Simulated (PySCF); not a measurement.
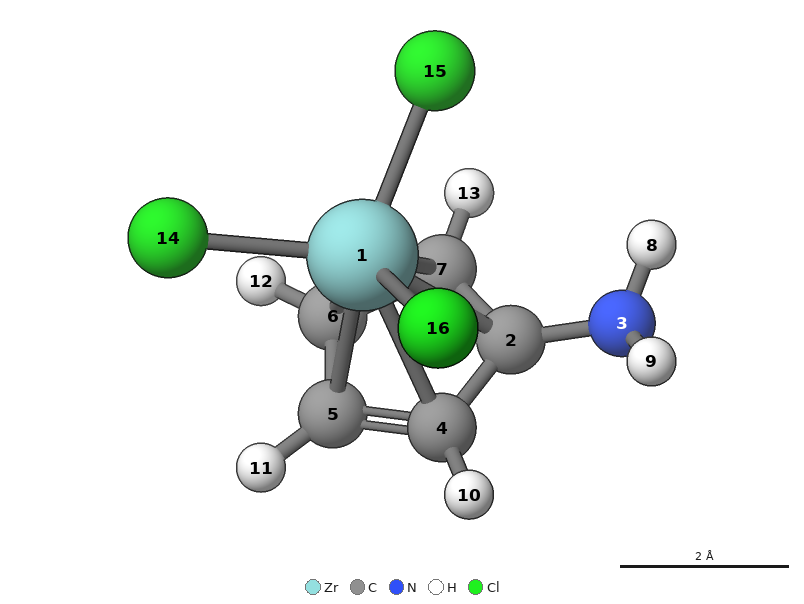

Orthographic view with a scale bar. Charge 0, singlet. Computed geometry: PBE0-D3(BJ)/def2-SVP optimisation. No frequency run is at hand to confirm it as a minimum.

Give an XYZ file in the frame of the picture: x to the right, y up, z towards the viewer, origin at the mean of the atomic positions.

```xyz
16
C5H6Cl3NZr
Zr  -0.78   0.70   1.03
C    0.99  -0.31  -0.45
N    2.32  -0.11  -0.16
C    0.17  -1.36   0.04
C   -1.14  -1.19  -0.50
C   -1.14  -0.03  -1.29
C    0.17   0.54  -1.25
H    2.67   0.83  -0.29
H    2.67  -0.57   0.67
H    0.49  -2.16   0.70
H   -2.00  -1.83  -0.30
H   -2.00   0.39  -1.82
H    0.49   1.45  -1.75
Cl  -3.11   0.91   1.37
Cl   0.08   2.91   0.94
Cl   0.12  -0.17   3.04
```

Run time: the PBE0-D3(BJ)/def2-SVP geometry optimisation behind this (16 atoms in its input) took 14 min of wall time on one thread of Arm Neoverse V1, with a peak memory of 1.1 GiB. The host was shared, so the time is rough.
